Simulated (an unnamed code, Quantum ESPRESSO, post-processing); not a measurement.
# From contact to tunnelling: vacuum gaps between two Pb(111) faces, part 4 of 4

Wanted: T at the Fermi level along a series, and its decay constant, for vacuum gaps between two Pb(111) faces.

Quantum ESPRESSO 7.5; plane-wave DFT, PBE, GBRV ultrasoft pseudopotentials; cross-check by the unnamed code with PAW datasets.

So far. Step 6 (The open system, 4.5 Å): T goes from 0.981 to 0.367, a factor of 2.7. Step 7 (Cross-check with the unnamed code, 4.5 Å): the unnamed code finds T = 0.367 against pwcond's 0.367.

### 8. Ground state, 5.5 Å

Level of this step: plane-wave DFT, PBE, GBRV ultrasoft pseudopotentials (Quantum ESPRESSO 7.5).

The input, j2.scf.in:

```
&control
  prefix = 'j2.scf'
  outdir = './out'
  pseudo_dir = './pseudo'
  calculation = 'scf'
  tprnfor = .true.
/
&system
  ibrav = 0
  nat = 12
  ntyp = 1
  ecutwfc = 40
  ecutrho = 200
  occupations = 'smearing'
  smearing = 'mv'
  degauss = 0.01
/
&electrons
  conv_thr = 1e-07
  mixing_beta = 0.25
  electron_maxstep = 120
  mixing_mode = 'local-TF'
/
ATOMIC_SPECIES
  Pb  207.2000  pb_pbe_v1.uspp.F.UPF
CELL_PARAMETERS angstrom
  3.55674710936833 0.00000000000000 0.00000000000000
  1.77837355468417 3.08023335154985 0.00000000000000
  0.00000000000000 0.00000000000000 37.44479039426199
ATOMIC_POSITIONS crystal
  Pb  0.000000000000 0.000000000000 0.000000000000
  Pb  0.333333333000 0.333333333000 0.077556098551
  Pb  0.666666667000 0.666666667000 0.155112197101
  Pb  0.000000000000 0.000000000000 0.232668295652
  Pb  0.333333333000 0.333333333000 0.310224394202
  Pb  0.666666667000 0.666666667000 0.387780492753
  Pb  0.000000000000 0.000000000000 0.534663408696
  Pb  0.333333333000 0.333333333000 0.612219507247
  Pb  0.666666667000 0.666666667000 0.689775605798
  Pb  0.000000000000 0.000000000000 0.767331704348
  Pb  0.333333333000 0.333333333000 0.844887802899
  Pb  0.666666667000 0.666666667000 0.922443901449
K_POINTS automatic
  8 8 1 0 0 0
```

Started as:

```console
OMP_NUM_THREADS=1 mpirun -n 4 pw.x -nk 4 -in j2.scf.in > j2.scf.out
```

Numbers of over 12 decimals in the logs are rounded to 6 here.

Output:

```text
[banner, memory and clock lines left out]
Program PWSCF v.7.5 starts
[...]
Message from routine setup:
[...]
number of electrons       =       168.00
     number of Kohn-Sham states=          101
     kinetic-energy cutoff     =      40.0000  Ry
     charge density cutoff     =     200.0000  Ry
[...]
number of k points=    10  Marzari-Vanderbilt smearing, width (Ry)=  0.0100
[...]
Dense  grid:   131983 G-vectors     FFT dimensions: (  32,  32, 320)
[...]
negative rho (up, down):  1.914E-01 0.000E+00
     Starting wfcs are  108 randomized atomic wfcs
[...]
negative rho (up, down):  1.911E-01 0.000E+00
[...]
estimated scf accuracy    <       0.15478521 Ry
[...]
negative rho (up, down):  1.910E-01 0.000E+00
[...]
estimated scf accuracy    <       0.11018577 Ry
[...]
negative rho (up, down):  1.924E-01 0.000E+00
[...]
estimated scf accuracy    <       0.00091189 Ry
[...]
negative rho (up, down):  1.947E-01 0.000E+00
[...]
estimated scf accuracy    <       0.00051483 Ry
[...]
negative rho (up, down):  1.959E-01 0.000E+00
[...]
estimated scf accuracy    <       0.00019591 Ry
[...]
negative rho (up, down):  1.955E-01 0.000E+00
[...]
estimated scf accuracy    <       0.00006322 Ry
[...]
negative rho (up, down):  1.948E-01 0.000E+00
[...]
estimated scf accuracy    <       0.00001161 Ry
[...]
negative rho (up, down):  1.951E-01 0.000E+00
[...]
estimated scf accuracy    <       0.00000205 Ry
[...]
negative rho (up, down):  1.953E-01 0.000E+00
[...]
estimated scf accuracy    <       0.00000037 Ry
[...]
negative rho (up, down):  1.952E-01 0.000E+00
[...]
the Fermi energy is     9.6428 ev
!    total energy              =   -1969.86190019 Ry
     estimated scf accuracy    <       0.00000002 Ry
     smearing contrib. (-TS)   =      -0.00106625 Ry
     internal energy E=F+TS    =   -1969.86083394 Ry
[...]
one-electron contribution =    -950.14290229 Ry
     hartree contribution      =     593.81047161 Ry
     xc contribution           =    -760.38681187 Ry
     ewald contribution        =    -853.14159139 Ry
     convergence has been achieved in  10 iterations
     negative rho (up, down):  1.952E-01 0.000E+00
[...]
Total force =     0.017081     Total SCF correction =     0.000763
[...]
```

This step gave:

- free energy: -26801.3365 eV
- Fermi energy: 9.643 eV

### 9. Transmission with pwcond.x, 5.5 Å

The input, j2.cond.in:

```
&inputcond
  outdir = './out'
  prefixt = 'j2.scf'
  tran_file = 'j2.cond.dat'
  bdl = 2.4494897422
  bds = 10.5278191669
  ikind = 1
  ewind = 4.0
  epsproj = 1e-05
  nz1 = 7
  energy0 = 0.4
  denergy = -0.4
/
10
  0.00000000 0.00000000 0.01562500
  0.00000000 0.12500000 0.09375000
  0.00000000 0.25000000 0.09375000
  0.00000000 0.37500000 0.09375000
  0.00000000 0.50000000 0.04687500
  0.12500000 0.25000000 0.09375000
  0.12500000 0.37500000 0.18750000
  0.12500000 0.50000000 0.18750000
  0.25000000 0.50000000 0.09375000
  0.25000000 0.62500000 0.09375000
3
```

Started as:

```console
OMP_NUM_THREADS=1 mpirun -n 4 pwcond.x -in j2.cond.in > j2.cond.out
```

Output:

```text
[banner, memory and clock lines left out]
Program PWCOND v.7.5 starts
[citation notice left out]

[...]
./out/j2.scf.save/

[...]
negative rho (up, down):  1.952E-01 0.000E+00
     Reading collected, re-writing distributed wavefunctions

===== INPUT FILE containing all the regions =====

     GEOMETRY:

     lattice parameter (alat)  =       6.7213  a.u.
     the volume                =    2768.3730 (a.u.)^3
     the cross section         =      39.1232 (a.u.)^2
     l of the unit cell        =      10.5278 (alat)
[...]
1 -->     1     0.00212     0.57690
    1 -->     2     0.00125     0.24553
    1 -->     3     0.00086     0.17334
   Total T_j, R_j =    0.00423  0.99577

    2 -->     1     0.00127     0.24554
    2 -->     2     0.00149     0.00126
    2 -->     3     0.00028     0.75015
   Total T_j, R_j =    0.00304  0.99696

    3 -->     1     0.00081     0.17333
    3 -->     2     0.00033     0.75016
    3 -->     3     0.00112     0.07425
   Total T_j, R_j =    0.00226  0.99774

E-Ef(ev), T(x2 spins) =   -0.4000000   0.0190700
   T_tot     0.40000      0.21528E+00
   T_tot     0.00000      0.16226E+00
   T_tot    -0.40000      0.13941E+00

[...]
```

This step gave:

```
transmission at the Fermi level, one spin : 0.08113
conductance                               : 0.08113 G₀
```

Per spin; mean over the k mesh across the current. The transmission, zone mean by energy, zero at the Fermi level:

| energy (eV) | transmission, zone mean |
| --- | --- |
| -0.400 | 0.0697 |
| 0.000 | 0.0811 |
| 0.400 | 0.108 |

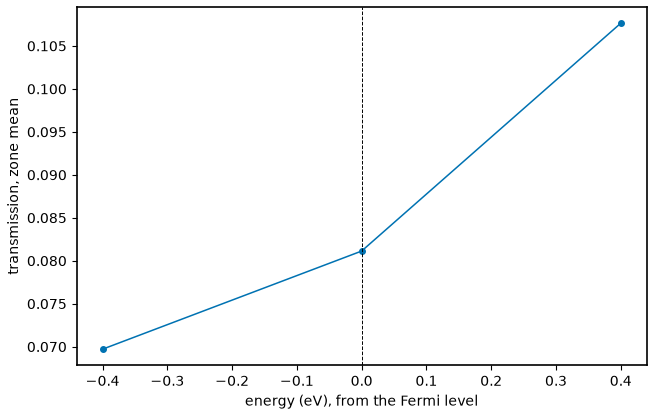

Transmission, zone mean against energy.

At 0.000 eV; k in fractions of b1, b2. Transmission by k point:

| k1 | k2 | weight | t | channels |
| --- | --- | --- | --- | --- |
| 0 | 0 | 0.01562 | 0.2138 | 1 |
| 0 | 0.125 | 0.09375 | 0.1997 | 1 |
| 0 | 0.25 | 0.09375 | 0.08191 | 2 |
| 0 | 0.375 | 0.09375 | 0.08901 | 1 |
| 0 | 0.5 | 0.04688 | 0 | 0 |
| 0.125 | 0.25 | 0.09375 | 0.1842 | 1 |
| 0.125 | 0.375 | 0.1875 | 0.09393 | 2 |
| 0.125 | 0.5 | 0.1875 | 0.03566 | 1 |
| 0.25 | 0.5 | 0.09375 | 0.01124 | 1 |
| 0.25 | 0.625 | 0.09375 | 0.004465 | 1 |

T goes from 0.367 to 0.0811, a factor of 4.5.

### 10. Cross-check with the unnamed code, 5.5 Å

Level of this step: plane-wave DFT, PBE, unnamed-code PAW (unnamed code).

The input, input.yaml:

```yaml
crystal:
  lattice:
    - [3.5567471094, 0.0, 0.0]
    - [1.7783735547, 3.0802333515, 0.0]
    - [0.0, 0.0, 37.4447903943]
  atoms:
    - { symbol: Pb, position: [0.0, 0.0, 0.0] }
    - { symbol: Pb, position: [0.333333333, 0.333333333, 0.0775560986] }
    - { symbol: Pb, position: [0.666666667, 0.666666667, 0.1551121971] }
    - { symbol: Pb, position: [0.0, 0.0, 0.2326682957] }
    - { symbol: Pb, position: [0.333333333, 0.333333333, 0.3102243942] }
    - { symbol: Pb, position: [0.666666667, 0.666666667, 0.3877804928] }
    - { symbol: Pb, position: [0.0, 0.0, 0.5346634087] }
    - { symbol: Pb, position: [0.333333333, 0.333333333, 0.6122195072] }
    - { symbol: Pb, position: [0.666666667, 0.666666667, 0.6897756058] }
    - { symbol: Pb, position: [0.0, 0.0, 0.7673317043] }
    - { symbol: Pb, position: [0.333333333, 0.333333333, 0.8448878029] }
    - { symbol: Pb, position: [0.666666667, 0.666666667, 0.9224439014] }
kpoints:
  mp_grid: { grid: [8, 8, 1] }
hamiltonian:
  xc: pbe
scf:
  occupations: { method: fermi_dirac, width: 0.1 }
  convergence: { dr2_threshold: 1.0e-08 }
output:
  transmission: { leads: [[0, 3]], e_range: [-0.4, 0.4], de: 0.4, kmesh: [8, 8] }
  write_potential: true
  write_density: true
  volumetric_format: npy
```

Started as:

```console
dft run input.yaml --threads 4 --pin off --max-ram 8192MiB --backend cpu --events-out ev --progress --plain --runs-dir out
```

Output:

```text
[...]
Crystal: 12 atoms, lattice volume = 410.231 Å³
Basis set: ecut = 420 eV, 7907 PW (Γ)
Bands: 101, of which v1, the nominal top of the filled ones, is band 84 counted from 1 (83 counted from 0)
Symmetry: 12 space group operations
[...]
k-points: 10 of 64
[...]
k-point 9: bands = [... 80 lower, 7.3354, 7.4762, 7.5296, 7.5939, 8.2525, 8.4119, 8.5945, 8.5957, ... 13 higher]
--- Transmission ---
  basis      : 91 plane waves across, 47 finite elements along
  points     : 10, standing for a mesh of 8 x 8
[...]
channels       : 1.234375e0 a spin
[...]
slowest decay  : 0.1052 /Å at (0.5000, 0.0000)
  junction   : crystal 0 to crystal 0, -1.45 to 27.28 Å
    transmission   : 7.807306e-2 a spin
[...]
[key lines of the parts left out:]
SCF converged after 8 iterations
Free energy (F): -142876.761135 eV
Fermi energy:    9.348400 eV
```

Wall time 13 s (4 threads); peak memory 1.2 GiB; 47 s of CPU time.

This step gave:

- free energy: -142876.7611 eV
- energy at zero smearing: -142876.6560 eV
- smearing term TS: 0.2103 eV
- Fermi energy: 9.348 eV
- transmission at the Fermi level, one spin: 0.07807
- step of the lead's Hamiltonian over a period: 158.9 meV

Per spin; mean over the k mesh across the current. The transmission, zone mean by energy, zero at the Fermi level:

| energy (eV) | transmission, zone mean |
| --- | --- |
| -0.400 | 0.0693 |
| 0.000 | 0.0781 |
| 0.400 | 0.111 |

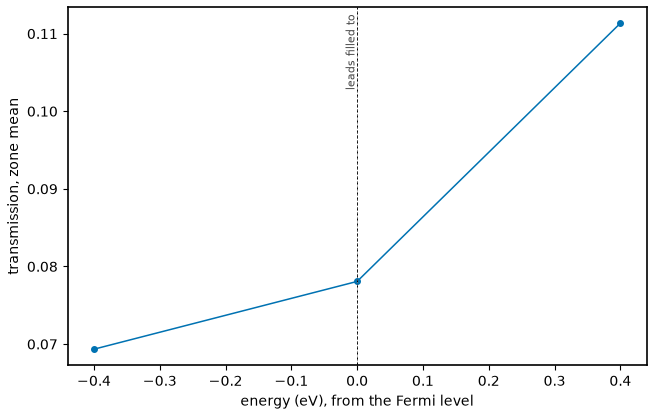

Transmission, zone mean, plotted against energy.

The unnamed code finds T = 0.0781 against pwcond's 0.0811.

### 11. Self-consistent run, 6.5 Å

Level of this step: plane-wave DFT, PBE, GBRV ultrasoft pseudopotentials (Quantum ESPRESSO 7.5).

The input, j3.scf.in:

```
&control
  prefix = 'j3.scf'
  outdir = './out'
  pseudo_dir = './pseudo'
  calculation = 'scf'
  tprnfor = .true.
/
&system
  ibrav = 0
  nat = 12
  ntyp = 1
  ecutwfc = 40
  ecutrho = 200
  occupations = 'smearing'
  smearing = 'mv'
  degauss = 0.01
/
&electrons
  conv_thr = 1e-07
  mixing_beta = 0.25
  electron_maxstep = 120
  mixing_mode = 'local-TF'
/
ATOMIC_SPECIES
  Pb  207.2000  pb_pbe_v1.uspp.F.UPF
CELL_PARAMETERS angstrom
  3.55674710936833 0.00000000000000 0.00000000000000
  1.77837355468417 3.08023335154985 0.00000000000000
  0.00000000000000 0.00000000000000 38.44479039426199
ATOMIC_POSITIONS crystal
  Pb  0.000000000000 0.000000000000 0.000000000000
  Pb  0.333333333000 0.333333333000 0.075538761539
  Pb  0.666666667000 0.666666667000 0.151077523079
  Pb  0.000000000000 0.000000000000 0.226616284618
  Pb  0.333333333000 0.333333333000 0.302155046158
  Pb  0.666666667000 0.666666667000 0.377693807697
  Pb  0.000000000000 0.000000000000 0.546767430764
  Pb  0.333333333000 0.333333333000 0.622306192303
  Pb  0.666666667000 0.666666667000 0.697844953842
  Pb  0.000000000000 0.000000000000 0.773383715382
  Pb  0.333333333000 0.333333333000 0.848922476921
  Pb  0.666666667000 0.666666667000 0.924461238461
K_POINTS automatic
  8 8 1 0 0 0
```

Started as:

```console
OMP_NUM_THREADS=1 mpirun -n 4 pw.x -nk 4 -in j3.scf.in > j3.scf.out
```

Output:

```text
[banner, memory and clock lines left out]
Program PWSCF v.7.5 starts
[...]
Message from routine setup:
[...]
number of electrons       =       168.00
     number of Kohn-Sham states=          101
     kinetic-energy cutoff     =      40.0000  Ry
     charge density cutoff     =     200.0000  Ry
[...]
number of k points=    10  Marzari-Vanderbilt smearing, width (Ry)=  0.0100
[...]
Dense  grid:   135567 G-vectors     FFT dimensions: (  32,  32, 360)
[...]
negative rho (up, down):  1.931E-01 0.000E+00
     Starting wfcs are  108 randomized atomic wfcs
[...]
negative rho (up, down):  1.928E-01 0.000E+00
[...]
estimated scf accuracy    <       0.16748171 Ry
[...]
negative rho (up, down):  1.924E-01 0.000E+00
[...]
estimated scf accuracy    <       0.12203290 Ry
[...]
negative rho (up, down):  1.940E-01 0.000E+00
[...]
estimated scf accuracy    <       0.00176328 Ry
[...]
negative rho (up, down):  1.975E-01 0.000E+00
[...]
estimated scf accuracy    <       0.00104099 Ry
[...]
negative rho (up, down):  1.989E-01 0.000E+00
[...]
estimated scf accuracy    <       0.00036239 Ry
[...]
negative rho (up, down):  1.970E-01 0.000E+00
[...]
estimated scf accuracy    <       0.00013532 Ry
[...]
negative rho (up, down):  1.964E-01 0.000E+00
[...]
estimated scf accuracy    <       0.00000958 Ry
[...]
negative rho (up, down):  1.966E-01 0.000E+00
[...]
estimated scf accuracy    <       0.00000226 Ry
[...]
negative rho (up, down):  1.970E-01 0.000E+00
[...]
estimated scf accuracy    <       0.00000095 Ry
[...]
negative rho (up, down):  1.970E-01 0.000E+00
[...]
the Fermi energy is     9.2827 ev
!    total energy              =   -1969.86128206 Ry
     estimated scf accuracy    <       0.00000002 Ry
     smearing contrib. (-TS)   =      -0.00091871 Ry
     internal energy E=F+TS    =   -1969.86036335 Ry
[...]
one-electron contribution =   -1409.12019932 Ry
     hartree contribution      =     821.17734963 Ry
     xc contribution           =    -760.38841099 Ry
     ewald contribution        =    -621.52910267 Ry
     convergence has been achieved in  10 iterations
     negative rho (up, down):  1.970E-01 0.000E+00
[...]
Total force =     0.017799     Total SCF correction =     0.000632
[...]
```

Numbers from this step:

- free energy: -26801.3281 eV
- Fermi energy: 9.283 eV

### 12. The open system, 6.5 Å

j3.cond.in, as its differences from the input of step 9:

```diff
@@ -2,6 +2,6 @@
   outdir = './out'
-  prefixt = 'j2.scf'
-  tran_file = 'j2.cond.dat'
+  prefixt = 'j3.scf'
+  tran_file = 'j3.cond.dat'
   bdl = 2.4494897422
-  bds = 10.5278191669
+  bds = 10.8089749448
   ikind = 1
```

Started as:

```console
OMP_NUM_THREADS=1 mpirun -n 4 pwcond.x -in j3.cond.in > j3.cond.out
```

Output:

```text
[banner, memory and clock lines left out]
Program PWCOND v.7.5 starts
[citation notice left out]

[...]
./out/j3.scf.save/

[...]
negative rho (up, down):  1.970E-01 0.000E+00
     Reading collected, re-writing distributed wavefunctions

===== INPUT FILE containing all the regions =====

     GEOMETRY:

     lattice parameter (alat)  =       6.7213  a.u.
     the volume                =    2842.3052 (a.u.)^3
     the cross section         =      39.1232 (a.u.)^2
     l of the unit cell        =      10.8090 (alat)
[...]
1 -->     1     0.00005     0.71342
    1 -->     2     0.00006     0.17157
    1 -->     3     0.00004     0.11486
   Total T_j, R_j =    0.00015  0.99985

    2 -->     1     0.00006     0.17158
    2 -->     2     0.00011     0.01117
    2 -->     3     0.00001     0.81706
   Total T_j, R_j =    0.00018  0.99982

    3 -->     1     0.00004     0.11485
    3 -->     2     0.00001     0.81707
    3 -->     3     0.00011     0.06792
   Total T_j, R_j =    0.00016  0.99984

E-Ef(ev), T(x2 spins) =   -0.4000000   0.0009816
   T_tot     0.40000      0.42652E-01
   T_tot     0.00000      0.35631E-01
   T_tot    -0.40000      0.22422E-01

[...]
```

This step gave:

```
lead channels at the Fermi level, one spin : 1.141
transmission at the Fermi level, one spin  : 0.01782
conductance                                : 0.01782 G₀
```

Per spin; mean over the k mesh across the current. Transmission, zone mean against energy, zero at the Fermi level:

| energy (eV) | transmission, zone mean |
| --- | --- |
| -0.400 | 0.0112 |
| 0.000 | 0.0178 |
| 0.400 | 0.0213 |

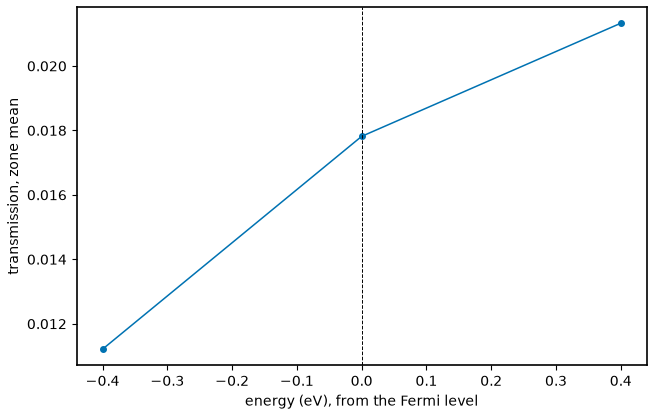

Transmission, zone mean against energy.

T goes from 0.0811 to 0.0178, a factor of 4.6.

### 13. The same in the unnamed code, 6.5 Å

Level of this step: plane-wave DFT, PBE, unnamed-code PAW (unnamed code).

The input, input.yaml:

```yaml
crystal:
  lattice:
    - [3.5567471094, 0.0, 0.0]
    - [1.7783735547, 3.0802333515, 0.0]
    - [0.0, 0.0, 38.4447903943]
  atoms:
    - { symbol: Pb, position: [0.0, 0.0, 0.0] }
    - { symbol: Pb, position: [0.333333333, 0.333333333, 0.0755387615] }
    - { symbol: Pb, position: [0.666666667, 0.666666667, 0.1510775231] }
    - { symbol: Pb, position: [0.0, 0.0, 0.2266162846] }
    - { symbol: Pb, position: [0.333333333, 0.333333333, 0.3021550462] }
    - { symbol: Pb, position: [0.666666667, 0.666666667, 0.3776938077] }
    - { symbol: Pb, position: [0.0, 0.0, 0.5467674308] }
    - { symbol: Pb, position: [0.333333333, 0.333333333, 0.6223061923] }
    - { symbol: Pb, position: [0.666666667, 0.666666667, 0.6978449538] }
    - { symbol: Pb, position: [0.0, 0.0, 0.7733837154] }
    - { symbol: Pb, position: [0.333333333, 0.333333333, 0.8489224769] }
    - { symbol: Pb, position: [0.666666667, 0.666666667, 0.9244612385] }
kpoints:
  mp_grid: { grid: [8, 8, 1] }
hamiltonian:
  xc: pbe
scf:
  occupations: { method: fermi_dirac, width: 0.1 }
  convergence: { dr2_threshold: 1.0e-08 }
output:
  transmission: { leads: [[0, 3]], e_range: [-0.4, 0.4], de: 0.4, kmesh: [8, 8] }
  write_potential: true
  write_density: true
  volumetric_format: npy
  elf: true
```

Started as:

```console
dft run input.yaml --threads 4 --pin off --max-ram 8192MiB --backend cpu --events-out ev --progress --plain --runs-dir out
```

Output:

```text
[...]
Crystal: 12 atoms, lattice volume = 421.186 Å³
Basis set: ecut = 420 eV, 8163 PW (Γ)
Bands: 101, of which v1, the nominal top of the filled ones, is band 84 counted from 1 (83 counted from 0)
Symmetry: 12 space group operations
[...]
k-points: 10 of 64
[...]
k-point 9: bands = [... 80 lower, 6.9977, 7.1413, 7.1911, 7.2535, 7.9176, 8.0719, 8.2617, 8.2619, ... 13 higher]
--- Transmission ---
  basis      : 91 plane waves across, 48 finite elements along
  points     : 10, standing for a mesh of 8 x 8
[...]
channels       : 1.234375e0 a spin
[...]
slowest decay  : 0.1067 /Å at (0.5000, 0.0000)
  junction   : crystal 0 to crystal 0, -1.45 to 28.28 Å
    transmission   : 1.453334e-2 a spin
[...]
[key lines of the parts left out:]
SCF converged after 7 iterations
Free energy (F): -142876.750075 eV
Fermi energy:    9.000406 eV
```

The job ended after 16 s (4 threads; peak memory 1.3 GiB; 61 s of CPU time).

This step gave:

| Property | Result |
| --- | --- |
| free energy | -142876.7501 eV |
| energy at zero smearing | -142876.6466 eV |
| smearing term TS | 0.2069 eV |
| Fermi energy | 9.000 eV |
| transmission at the Fermi level, one spin | 0.01453 |
| lead channels at the Fermi level, one spin | 1.234 |
| step of the lead's Hamiltonian over a period | 156.6 meV |

Per spin; mean over the k mesh across the current. Table of transmission, zone mean by energy, zero at the Fermi level:

| energy (eV) | transmission, zone mean |
| --- | --- |
| -0.400 | 0.0111 |
| 0.000 | 0.0145 |
| 0.400 | 0.0213 |

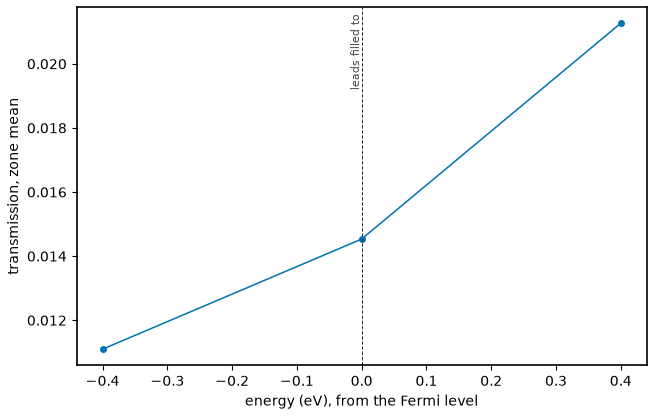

Transmission, zone mean, plotted against energy.

The unnamed code finds T = 0.0145 against pwcond's 0.0178.

### 14. The series side by side

All levels:

| level | T by pwcond | T by the unnamed code | lead channels |
| --- | --- | --- | --- |
| 3.5 Å | 0.9806 | 0.979 | 1.234 |
| 4.5 Å | 0.3674 | 0.3673 | 1.234 |
| 5.5 Å | 0.08113 | 0.07807 | 1.234 |
| 6.5 Å | 0.01782 | 0.01453 | 1.141 |

### 15. The arithmetic

For the narrowest barrier, the Landauer sum over the mesh, Σ w T = 0.1875 × 1.62 + 0.1875 × 0.901 + 0.0938 × 0.966 + … = 0.9806.

G = 0.981 × 77.48 µS = 76 µS a cell. Times the area of 10.956 Å², the resistance-area product is A/G = 1.44 fΩ m², the leads' contact resistance included.

Free electrons at 4 an atom (3 atoms in 95.4 Å³) have k_F = 1.550 1/Å and offer A k_F²/4π = 2.09 channels per spin; the lead has 1.23 on this mesh.

κ = ln(T₁/T₂)/(2Δd) = ln(0.08113/0.01782)/(2 × 1 Å) = 0.76 1/Å.

### 16. Outcome

| Quantity | Value |
| --- | --- |
| conductance a cell at 3.5 Å | 0.981 G₀ |
| conductance a cell at 4.5 Å | 0.367 G₀ |
| conductance a cell at 5.5 Å | 0.0811 G₀ |
| conductance a cell at 6.5 Å | 0.0178 G₀ |
| fall of ln T per Å over the last interval | 1.52 |

What this shows: The conductance goes from 0.981 G₀ at 3.5 Å to 0.0178 G₀ at 6.5 Å (PBE, GBRV ultrasoft). Interval by interval ln T falls by 0.98, 1.51 and 1.52 per Å. The last interval gives κ = 0.76 1/Å in T ∝ exp(−2κd), an apparent barrier of (κ/0.512)² = 2.2 eV. The unnamed code follows the series within a factor of 1.23. Points with over 2.5 times the mean carry up to 57 % of T, so the means lean on few points, and the mesh was not tested. The geometries are as built, not relaxed, and the leads are short. Semilocal functionals lack the image potential in a vacuum gap. Spin-orbit coupling is left out; depending on the atoms that carry the levels of interest, it can split and shift them by tenths of an eV to an eV or more.

[Logs are printed without paths, hosts, clocks, repeated set-up lines and the standing remarks that a program may print on its own settings, such as how far it seeks lower states.]

[Hosts, paths, dates, database ids (printed as entryN), source tags and the programs' standing remarks are cut or masked in the printed files.]

[Maps of the electrostatic potential energy from the unnamed code leave out the sawtooth potential of an applied field or a dipole correction, so their vacuum need not be flat; planar profiles and work functions include it.]
